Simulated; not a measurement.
# Alloy of InAs and InSb (40 of 64 As sites exchanged), 128 atoms

Wanted: the relaxed alloy cell and its gap (PBEsol, PBE and r²SCAN).

Method: density functional theory, PAW datasets, plane waves.

1 further run of the same task is left out (it didn't finish).

**1. The starting cell**

128 atoms (64 In, 40 Sb, 24 As); a = 17.989 Å, b = 17.989 Å, c = 17.989 Å, α = 60.00°, β = 60.00°, γ = 60.00°. All atoms were shaken off their sites by about 0.02 Å along each axis.

Steps to follow: (2) PBEsol cell relaxation at the single k point (½, ½, ½), on 1 × NVIDIA GB300 Max-Q with 8 threads of Arm Neoverse-V2; (3) PBE single point at the Γ point alone, on 1 × NVIDIA GB300 Max-Q with 8 threads of Arm Neoverse-V2; (4) r²SCAN single point at the Γ point alone, on 1 × NVIDIA GB300 Max-Q with 8 threads of Arm Neoverse-V2.

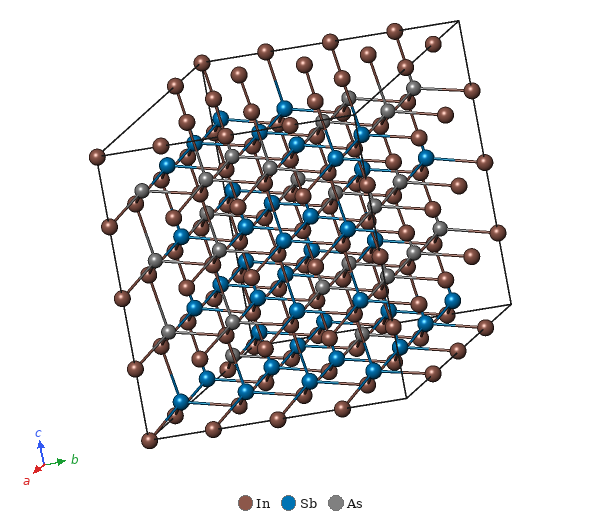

Start, viewed slightly off an axis; indium brown, antimony blue, arsenic grey. Atoms on faces are repeated.

**2. Relaxing cell and atoms with PBEsol**

File in.yaml:

```yaml
crystal:
  lattice:
    - [0.000000, 12.719937, 12.719937]
    - [12.719937, 0.000000, 12.719937]
    - [12.719937, 12.719937, 0.000000]
  atoms:
    - { symbol: In, position: [0.998707, 0.002779, 0.998134] }
    - { symbol: In, position: [0.499751, 0.997065, 0.001494] }
    - { symbol: In, position: [0.000369, 0.501390, 0.998702] }
    - { symbol: In, position: [0.000451, 0.999624, 0.500221] }
    - { symbol: In, position: [0.250142, 0.250260, 0.249414] }
    - { symbol: In, position: [0.500948, 0.497887, 0.003178] }
    - { symbol: In, position: [0.499995, 0.000591, 0.500721] }
    - { symbol: In, position: [0.749569, 0.249449, 0.250118] }
    - { symbol: In, position: [0.999910, 0.500589, 0.500219] }
    - { symbol: In, position: [0.246807, 0.749018, 0.251448] }
    - { symbol: In, position: [0.248506, 0.250382, 0.751865] }
    - { symbol: In, position: [0.502094, 0.497298, 0.500938] }
    - { symbol: In, position: [0.750273, 0.747665, 0.251879] }
    - { symbol: In, position: [0.750544, 0.250075, 0.749720] }
    - { symbol: In, position: [0.251492, 0.747828, 0.749830] }
    - { symbol: In, position: [0.752208, 0.748330, 0.751122] }
    - { symbol: In, position: [0.000944, 0.000140, 0.251772] }
    - { symbol: In, position: [0.248059, 0.249006, 0.002362] }
    - { symbol: In, position: [0.499700, 0.000288, 0.251500] }
    - { symbol: In, position: [0.748852, 0.249652, 0.001453] }
    - { symbol: In, position: [0.999474, 0.502654, 0.248416] }
    - { symbol: In, position: [0.249194, 0.749757, 0.999939] }
    - { symbol: In, position: [0.998878, 0.000498, 0.752590] }
    - { symbol: In, position: [0.252140, 0.247222, 0.500879] }
    - { symbol: In, position: [0.498336, 0.499676, 0.252234] }
    - { symbol: In, position: [0.751336, 0.748658, 0.002112] }
    - { symbol: In, position: [0.499483, 0.998618, 0.752798] }
    - { symbol: In, position: [0.750130, 0.248579, 0.499343] }
    - { symbol: In, position: [0.001899, 0.499385, 0.749323] }
    - { symbol: In, position: [0.249986, 0.747578, 0.502904] }
    - { symbol: In, position: [0.500360, 0.498976, 0.750132] }
    - { symbol: In, position: [0.749795, 0.750405, 0.497440] }
    - { symbol: In, position: [0.999150, 0.250684, 0.000773] }
    - { symbol: In, position: [0.249530, 0.999445, 0.251147] }
    - { symbol: In, position: [0.497971, 0.250507, 0.000121] }
    - { symbol: In, position: [0.751731, 0.998412, 0.249679] }
    - { symbol: In, position: [0.998686, 0.750877, 0.999123] }
    - { symbol: In, position: [0.999039, 0.249008, 0.500876] }
    - { symbol: In, position: [0.251837, 0.500268, 0.247709] }
    - { symbol: In, position: [0.501262, 0.751030, 0.999282] }
    - { symbol: In, position: [0.250832, 0.999578, 0.750474] }
    - { symbol: In, position: [0.501416, 0.251284, 0.498698] }
    - { symbol: In, position: [0.750670, 0.500552, 0.250234] }
    - { symbol: In, position: [0.748678, 0.999759, 0.750414] }
    - { symbol: In, position: [0.999911, 0.749552, 0.501465] }
    - { symbol: In, position: [0.250522, 0.499485, 0.750813] }
    - { symbol: In, position: [0.503871, 0.750454, 0.496820] }
    - { symbol: In, position: [0.749181, 0.499406, 0.749227] }
    - { symbol: In, position: [0.248138, 0.001361, 0.999520] }
    - { symbol: In, position: [0.747476, 0.001284, 0.002874] }
    - { symbol: In, position: [0.001880, 0.249997, 0.250313] }
    - { symbol: In, position: [0.249328, 0.502287, 0.000846] }
    - { symbol: In, position: [0.249129, 0.000057, 0.499897] }
    - { symbol: In, position: [0.502385, 0.251041, 0.247471] }
    - { symbol: In, position: [0.749438, 0.501008, 0.001159] }
    - { symbol: In, position: [0.750345, 0.000396, 0.500358] }
    - { symbol: In, position: [0.999137, 0.750883, 0.248705] }
    - { symbol: In, position: [0.001837, 0.249785, 0.748051] }
    - { symbol: In, position: [0.247544, 0.498486, 0.502562] }
    - { symbol: In, position: [0.500628, 0.747471, 0.250038] }
    - { symbol: In, position: [0.500136, 0.249764, 0.751471] }
    - { symbol: In, position: [0.749247, 0.501201, 0.499508] }
    - { symbol: In, position: [0.999947, 0.750888, 0.749841] }
    - { symbol: In, position: [0.499854, 0.747911, 0.751018] }
    - { symbol: Sb, position: [0.063224, 0.061352, 0.062070] }
    - { symbol: Sb, position: [0.563860, 0.062247, 0.062965] }
    - { symbol: Sb, position: [0.061839, 0.562783, 0.062136] }
    - { symbol: Sb, position: [0.064459, 0.060485, 0.562571] }
    - { symbol: Sb, position: [0.311305, 0.314596, 0.311450] }
    - { symbol: Sb, position: [0.563073, 0.564271, 0.059206] }
    - { symbol: Sb, position: [0.560269, 0.063420, 0.563270] }
    - { symbol: Sb, position: [0.062136, 0.562465, 0.562278] }
    - { symbol: Sb, position: [0.311966, 0.315875, 0.811474] }
    - { symbol: Sb, position: [0.560090, 0.563884, 0.560743] }
    - { symbol: Sb, position: [0.813760, 0.809795, 0.312283] }
    - { symbol: Sb, position: [0.811761, 0.813793, 0.811604] }
    - { symbol: Sb, position: [0.065053, 0.061074, 0.311804] }
    - { symbol: Sb, position: [0.314255, 0.312627, 0.060212] }
    - { symbol: Sb, position: [0.562362, 0.064050, 0.311745] }
    - { symbol: Sb, position: [0.810898, 0.313437, 0.062259] }
    - { symbol: Sb, position: [0.063864, 0.561693, 0.311775] }
    - { symbol: Sb, position: [0.313553, 0.808701, 0.064777] }
    - { symbol: Sb, position: [0.061125, 0.063330, 0.812595] }
    - { symbol: Sb, position: [0.311185, 0.312890, 0.561606] }
    - { symbol: Sb, position: [0.813063, 0.809751, 0.062885] }
    - { symbol: Sb, position: [0.561845, 0.060241, 0.815126] }
    - { symbol: Sb, position: [0.561870, 0.562485, 0.814332] }
    - { symbol: Sb, position: [0.812056, 0.810931, 0.562880] }
    - { symbol: Sb, position: [0.062342, 0.313598, 0.061894] }
    - { symbol: Sb, position: [0.312808, 0.064021, 0.312267] }
    - { symbol: Sb, position: [0.560189, 0.312576, 0.066123] }
    - { symbol: Sb, position: [0.064146, 0.812127, 0.061756] }
    - { symbol: Sb, position: [0.562426, 0.810650, 0.063702] }
    - { symbol: Sb, position: [0.313694, 0.064083, 0.810770] }
    - { symbol: Sb, position: [0.561954, 0.313058, 0.561325] }
    - { symbol: Sb, position: [0.811812, 0.562693, 0.311568] }
    - { symbol: Sb, position: [0.062778, 0.810511, 0.564863] }
    - { symbol: Sb, position: [0.813299, 0.062837, 0.064161] }
    - { symbol: Sb, position: [0.060455, 0.314877, 0.312756] }
    - { symbol: Sb, position: [0.564311, 0.310412, 0.312259] }
    - { symbol: Sb, position: [0.811930, 0.561843, 0.062569] }
    - { symbol: Sb, position: [0.062941, 0.312076, 0.812712] }
    - { symbol: Sb, position: [0.814648, 0.562985, 0.559739] }
    - { symbol: Sb, position: [0.561694, 0.813423, 0.812267] }
    - { symbol: As, position: [0.813296, 0.313266, 0.308358] }
    - { symbol: As, position: [0.313562, 0.814273, 0.312938] }
    - { symbol: As, position: [0.814936, 0.312472, 0.812723] }
    - { symbol: As, position: [0.311078, 0.813297, 0.812413] }
    - { symbol: As, position: [0.562986, 0.561239, 0.312170] }
    - { symbol: As, position: [0.810749, 0.312069, 0.561759] }
    - { symbol: As, position: [0.062142, 0.560859, 0.812664] }
    - { symbol: As, position: [0.312374, 0.811220, 0.563518] }
    - { symbol: As, position: [0.812763, 0.064804, 0.310471] }
    - { symbol: As, position: [0.061266, 0.312690, 0.563700] }
    - { symbol: As, position: [0.313712, 0.562550, 0.313195] }
    - { symbol: As, position: [0.812888, 0.062554, 0.809039] }
    - { symbol: As, position: [0.313076, 0.561976, 0.813720] }
    - { symbol: As, position: [0.562175, 0.813288, 0.560675] }
    - { symbol: As, position: [0.812704, 0.561056, 0.815084] }
    - { symbol: As, position: [0.312720, 0.060071, 0.062831] }
    - { symbol: As, position: [0.312837, 0.562557, 0.063174] }
    - { symbol: As, position: [0.312974, 0.061558, 0.563686] }
    - { symbol: As, position: [0.811709, 0.063782, 0.562220] }
    - { symbol: As, position: [0.060243, 0.813240, 0.314274] }
    - { symbol: As, position: [0.314218, 0.561230, 0.562455] }
    - { symbol: As, position: [0.562215, 0.812926, 0.313414] }
    - { symbol: As, position: [0.564044, 0.311574, 0.810712] }
    - { symbol: As, position: [0.062869, 0.812199, 0.810715] }
kpoints:
  mp_grid: { grid: [1, 1, 1], shift: [0.5, 0.5, 0.5] }
hamiltonian:
  xc: pbesol
scf:
  occupations: { method: fermi_dirac, width: 0.01 }
relax:
  f_tol: 0.03
  max_steps: 80
  escape_saddle: false
  adjacent_minimum: "off"
  cell: { fix: [shape] }
output:
  forces: true
  eigenvalues: true
  populations: true
```

On the command line:

```console
dft run in.yaml --threads 8 --pin off --max-ram 118750MiB --runs-dir r --events-out ev --progress --plain --backend cuda --devices 0,
```

The log of the run:

```text
Pseudopotentials: kind: paw
Functional definition: PBEsol
  exchange = pbesol_x
  correlation = pbesol_c
Crystal: 128 atoms, lattice volume = 4116.090 Å³
Basis set: ecut = 420 eV, 80251 PW (Γ), exchange–correlation on 250×250×250 points (8 copies of the dense FFT grid, shifted against one another)
Bands: 1076, of which v1, the nominal top of the filled ones, is band 896 counted from 1 (895 counted from 0)
Symmetry: 1 space group operations
Space group: P1 (ITA 1), of the structure as read, at distance tolerance 1.6e-4 Å
k-points: 1
Non-local potential: In, projectors of the file, l = 0: 2, l = 1: 2, l = 2: 2, l = 3: 2
Non-local potential: Sb, projectors of the file, l = 0: 2, l = 1: 2, l = 2: 2, l = 3: 2
Non-local potential: As, projectors of the file, l = 0: 2, l = 1: 2, l = 2: 3, l = 3: 1
PAW form: soft (Blöchl's): semilocal exchange-correlation on the pseudo side does not see the compensation charge
PAW frozen core: In, regenerated for the run's functional, and the local potential with it (the file was generated under x = pbe(κ = 0.804, μ = 0.2195149727645171), c = pbe(β = 0.06672455060314922))
PAW frozen core: Sb, regenerated for the run's functional, and the local potential with it (the file was generated under x = pbe(κ = 0.804, μ = 0.2195149727645171), c = pbe(β = 0.06672455060314922))
PAW frozen core: As, regenerated for the run's functional, and the local potential with it (the file was generated under x = pbe(κ = 0.804, μ = 0.2195149727645171), c = pbe(β = 0.06672455060314922))
PAW one-centre angular grid: In, 590 points (default); XC on 64 Gauss nodes
PAW one-centre angular grid: Sb, 590 points (default); XC on 64 Gauss nodes
PAW one-centre angular grid: As, 590 points (default); XC on 64 Gauss nodes
Initial density: superposition of atomic densities (neutral atoms: chi_scale 0, normalization atom), corrected by the library's trained network
Initial wavefunctions: pseudopotential atomic-orbital guess
Functional: x = pbesol(κ = 0.804, μ = 0.12345679012345678), c = pbesol(β = 0.046)
SCF iter   1: F=—  HF=-725471.419629 eV  |F-HF|=—  |Δ(HF+E_count)|=         —  Δρ=4.49e-3  dr2=1.27e0  ethr=1.77e-3  ⟨swp⟩=6.0  Hψ=4213  notcnv=0  defer=22
preconditioner: auto → Resta (q_TF=auto, 2.375 Å⁻¹)  ε∞=3.2  [insulator: Δε(μ)=0.745 eV  Ē_g=13.256 eV  σ=0.010 eV  W_gap=1.00  n_scr=940 (ndim 8)  ℏωp=19.6 eV  f_vac=0.113  D(μ)=0.00/eV (n_scr^D=0)  ε∞_Penn≈3.2]
SCF iter   2: F=—  HF=-725471.070979 eV  |F-HF|=—  |Δ(HF+E_count)|=   3.49e-1  Δρ=1.90e-3  dr2=2.33e-1  ethr=7.10e-5  ⟨swp⟩=3.0  Hψ=2138  notcnv=0  defer=176
[... 6 lines of SCF cycles left out ...]
SCF iter   9: F=—  HF=-725471.057980 eV  |F-HF|=—  |Δ(HF+E_count)|=   3.00e-6  Δρ=2.45e-6  dr2=5.33e-7  ethr=1.15e-10  ⟨swp⟩=2.0  Hψ=1796  notcnv=0  defer=176
SCF iter  10: F=-725471.057980 eV  HF=-725471.057980 eV  |F-HF|=4.19e-8  |Δ(HF+E_count)|=   8.34e-8  Δρ=8.63e-7  dr2=5.70e-8  ethr=5.58e-12  ⟨swp⟩=11.0  Hψ=5832  notcnv=0
SCF 1 converged in 10 iterations: F = -725471.057980 eV  dr2 = 5.70e-8
relax step   1: F+E_penalty+E_count = -725471.05797968 eV  Δ(F+E_penalty+E_count) = +0.000e0 eV  max|allowed force component| = 1.418e0 eV/Å  Δτ_max = 0.0000 Å  P = +0.374 GPa  Ω = 4116.090 Å³  fix = [alpha, beta, gamma, b/a, c/a]  reactions: b/a +0.053, c/a -0.142 GPa; alpha +0.283, beta +0.314, gamma +0.420 GPa/rad  (10 SCF iters, dr2 threshold 1.00e-7 eV, accepted)
[... 14 lines left out ...]
relax step   2: F+E_penalty+E_count = -725475.07623852 eV  Δ(F+E_penalty+E_count) = -4.018e0 eV  max|allowed force component| = 4.857e-1 eV/Å  Δτ_max = 0.1940 Å  P = -0.470 GPa  Ω = 4155.896 Å³  energy of the carried Pulay correction = -7.577e-3 eV  fix = [alpha, beta, gamma, b/a, c/a]  reactions: b/a -0.017, c/a +0.061 GPa; alpha +0.433, beta +0.420, gamma +0.397 GPa/rad  (8 SCF iters, dr2 thresh [...]
[... 3 lines left out ...]
relax step   3: F+E_penalty+E_count = -725475.60904178 eV  Δ(F+E_penalty+E_count) = -5.328e-1 eV  max|allowed force component| = 5.616e-2 eV/Å  Δτ_max = 0.0845 Å  P = +0.155 GPa  Ω = 4094.884 Å³  energy of the carried Pulay correction = +4.067e-3 eV  fix = [alpha, beta, gamma, b/a, c/a]  reactions: b/a -0.009, c/a +0.021 GPa; alpha +0.411, beta +0.409, gamma +0.418 GPa/rad  (7 SCF iters, dr2 thres [...]
[... 11 lines left out ...]
relax step   4: F+E_penalty+E_count = -725475.62489217 eV  Δ(F+E_penalty+E_count) = -1.585e-2 eV  max|allowed force component| = 1.787e-2 eV/Å  Δτ_max = 0.0175 Å  P = -0.014 GPa  Ω = 4109.626 Å³  energy of the carried Pulay correction = +1.237e-3 eV  fix = [alpha, beta, gamma, b/a, c/a]  reactions: b/a -0.005, c/a +0.011 GPa; alpha +0.397, beta +0.396, gamma +0.410 GPa/rad  (7 SCF iters, dr2 thres [...]
[... 11 lines left out ...]
relax step   5: F+E_penalty+E_count = -725475.62310040 eV  Δ(F+E_penalty+E_count) = +1.792e-3 eV  max|allowed force component| = 1.787e-2 eV/Å  Δτ_max = 0.0000 Å  P = -0.014 GPa  Ω = 4109.626 Å³  fix = [alpha, beta, gamma, b/a, c/a]  reactions: b/a -0.005, c/a +0.011 GPa; alpha +0.397, beta +0.396, gamma +0.410 GPa/rad  stress off target by 1.40e-2 GPa on what of the cell is left free  SCF on the [...]
SCF converged after 6 iterations
Free energy (F): -725475.623100 eV
Harris-Foulkes:  -725475.623100 eV  (|F-HF|=1.16e-10)
Internal energy: -725475.623100 eV  (E = F + TS)
E sigma→0 (E₀):  -725475.623100 eV
Fermi energy:    7.408946 eV
--- Per-component energies (eV) ---
  E_band       = -18487.840244
  E_kinetic    = 26358.313814
  E_local      = -209526.607798  (includes V_loc(G=0)·N_el)
  E_nonlocal   = 22128.436826
  E_hartree    = 94195.668005
  E_xc         = -21025.747412
  E_vxc        = -12130.480585  (∫ρ·V_xc dr)
  E_paw        = -484457.136240  (= ΣΔE_a)
  E_vpaw       = -33708.841372  (= ΣTr[D̂ρ^β])
  E_aug_tail   = 0.001737  (compensation charges beyond the density's cutoff)
  E_ewald      = -153200.118362
  E_core_change = 51.566329  (= ΣΔE_core)
  E_smearing   = -0.000000  (= −TS)
  E_closure    = 0.000000  (closes the sum)
  Σ components = -725475.623100   (vs F -725475.623100, Δ=0.00e0)
--- Forces (eV/Å), atoms counted from 1 ---
  atom   1  In    -0.00678421    -0.00238478     0.00560834
  atom   2  In    -0.00300619    -0.00975197     0.00435848
[... 17 atoms left out ...]
  atom  20  In    -0.01256743    -0.00309910     0.00336878
[... 1 atom left out ...]
  atom  22  In    -0.00595914    -0.01108617     0.00205744
[... 1 atom left out ...]
  atom  24  In    -0.00022436     0.00619487    -0.01786511
[... 9 atoms left out ...]
  atom  34  In     0.00395164    -0.00287163    -0.01267626
[... 15 atoms left out ...]
  atom  50  In    -0.00893511    -0.01298977     0.00222533
[... 1 atom left out ...]
  atom  52  In    -0.01171276    -0.00931621     0.00355902
[... 3 atoms left out ...]
  atom  56  In     0.00923823     0.01178906     0.00142460
[... 5 atoms left out ...]
  atom  62  In     0.00842501    -0.00075617    -0.00992462
[... 66 atoms left out ...]
  max |Σ_I F_I| component: 1.18e-6 eV/Å
--- Stress (GPa, compression-positive) ---
       -0.007137      -0.460166      -0.464062
       -0.460166      -0.007490      -0.465335
       -0.464062      -0.465335      -0.027515
  P = ⅓ Tr σ = -0.0140 GPa (-0.140 kbar)
--- Band table (eV) ---
  k-point 0: bands = [... 884 lower levels ..., "6.4265", "6.4390", "6.5078", "6.5766", "6.6159", "6.6452", "6.6911", "6.7123", "6.9822", "7.0195", "7.0642", "7.0926", "7.7247", "7.8068", "7.8977", "8.0230", "8.5064", "8.5216", "8.5368", "8.5565", "8.5988", "8.6143", "8.6372", "8.6553", ... 168 higher levels ...]
--- Relaxed structure (4 steps of the walk, 4 accepted, 1 SCFs on fresh bases) ---
  F+E_penalty+E_count = -725475.62310040 eV   max|allowed force component| = 1.787e-2 eV/Å   (the final SCF, on the basis selected at the relaxed cell)
  cell:  # Å, volume = 4109.6256 Å³
    - [7.405725060935333e-19, 12.71327440080619, 12.71327440080619]
    - [12.71327440080619, -1.469814224416583e-19, 12.71327440080619]
    - [12.71327440080619, 12.71327440080619, 9.722321231882904e-19]
  atoms:
    - { symbol: In, position: [1.0028067931351872, -4.8757476972083325e-5, 0.9975377177471512] }
    - { symbol: In, position: [0.49164925575045143, 1.0013859607365834, 0.00406690566942669] }
[... 126 atoms left out; the next input holds them all, rounded ...]
--- Löwdin populations: 128 sites ---
  site symbol       q [e]
     0     In     13.0642
     1     In     12.9733
[... 126 atoms left out ...]
  spilling = 0.001334 (of n_electrons = 1792.000000)
```

Wall time 24 s (1 × NVIDIA GB300 Max-Q with 8 threads of Arm Neoverse-V2, shared host); peak host memory 3.7 GiB.

The walk (solves on a freshly chosen basis count as rows, and their energies jump a little):

| accepted step | energy change (eV) | largest force component (eV/Å) | SCF cycles | pressure (GPa) |
| --- | --- | --- | --- | --- |
| 1 | 0.000 | 1.418 | 10 | 0.37 |
| 2 | -4.018 | 0.486 | 8 | -0.47 |
| 3 | -4.551 | 0.056 | 7 | 0.16 |
| 4 | -4.567 | 0.018 | 7 | -0.01 |
| 5 | -4.565 | 0.018 | 6 | -0.01 |

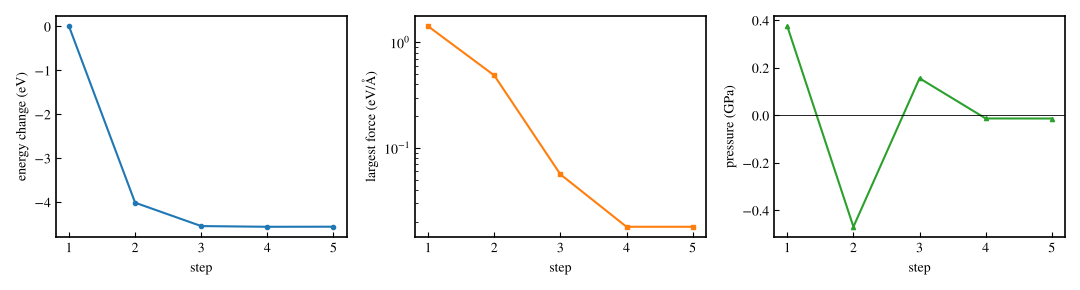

Energy, largest force component and pressure along the relaxation.

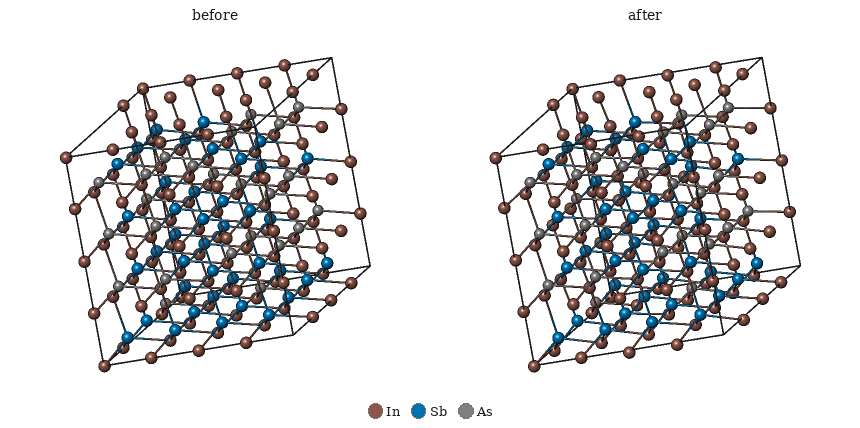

The cell before and after the relaxation.

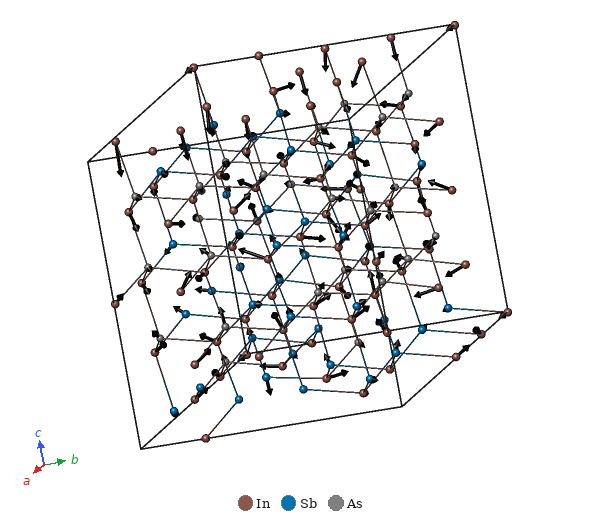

The relaxed cell; black arrows show the larger shifts of the atoms, drawn 8 times longer.

|  | before | after | change |
| --- | --- | --- | --- |
| a (Å) | 17.989 | 17.979 | -0.05 % |
| b (Å) | 17.989 | 17.979 | -0.05 % |
| c (Å) | 17.989 | 17.979 | -0.05 % |
| volume (Å³/atom) | 32.157 | 32.106 | -0.16 % |

Bonds in the relaxed cell, counted within a distance cut:

| pair | count | mean (Å) | spread (Å) | least | most |
| --- | --- | --- | --- | --- | --- |
| As–In | 96 | 2.670 | 0.017 | 2.629 | 2.719 |
| In–Sb | 160 | 2.805 | 0.017 | 2.766 | 2.842 |

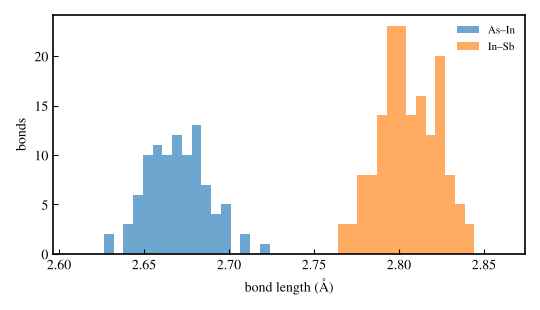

Spread of the bond lengths.

At the single k point (½, ½, ½) the filled levels end at 7.093 eV and the empty ones begin at 7.725 eV, a spacing of 0.63 eV.

(Part 1 of 2 ends here.)
